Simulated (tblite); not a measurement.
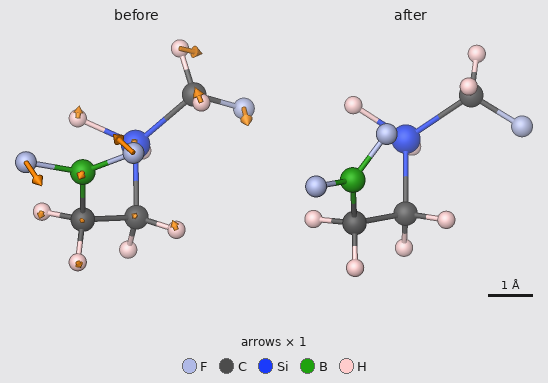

The structure of C3H8BF3Si before (left) and after (right) a relaxation, at one scale. The orange arrows give the displacements, at their true length.

Style: ball-and-stick. Shown from a free direction.

These are results of GFN2-xTB geometry optimisation, gas phase in tblite, not measurements. 

### Describe what moved and what it gained.

The largest move after the best rigid fit is that of an F atom, 0.83 Å. By element the largest moves are F 0.83 Å, H 0.64 Å, B 0.24 Å, Si 0.18 Å, C 0.15 Å. Among the contacts that change: B–F 1.470 → 1.318 Å, B–F 1.439 → 1.319 Å, C–Si 1.849 → 1.910 Å, C–H 1.131 → 1.091 Å. Bond angles that change, for instance: Si–C–C 105.9° → 114.2°, C–B–F 115.0° → 122.7°, C–C–H 115.6° → 108.7°. Among other motions, groups turn about B–C by about 35°, C–Si by about 25°. Over 109 geometry steps the energy falls by 107.1 kJ/mol.

Cost: the GFN2-xTB geometry optimisation behind this (16 atoms in its input) took 1.2 s on one thread of Arm Neoverse N1, with a peak memory of 0.18 GiB. The host was shared with other jobs, which can slow a run.
